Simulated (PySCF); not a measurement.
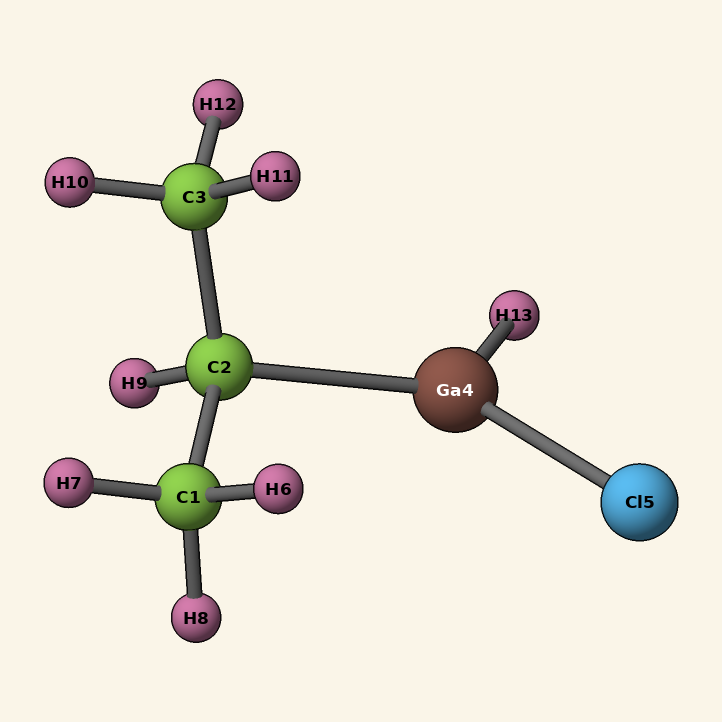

The questions are on isotropic NMR shieldings of the H atoms. The geometry was computed by an optimisation with GFN2-xTB. No frequency run is at hand to confirm it as a minimum. Method: GIAO PBE0/pcSseg-1 NMR shielding, non-relativistic, gas phase (PySCF 2.14.0).

List the isotropic NMR shieldings of the H atoms.

| atom | σ (ppm) |
| --- | --- |
| H6 | 30.01 |
| H7 | 30.46 |
| H8 | 30.06 |
| H9 | 29.90 |
| H10 | 30.33 |
| H11 | 30.59 |
| H12 | 30.02 |
| H13 | 24.98 |

The geometry is semi-empirical. Around Ga such bond lengths and angles can be off by a tenth of an ångström or more and by several degrees, and values that hang on the shape move with them.

Time and hardware: the PBE0/pcSseg-1 NMR shielding run behind this (13 atoms in its input) took 18 s on one thread of Arm Neoverse V2, with a peak memory of 0.71 GiB. The host was shared with other jobs.
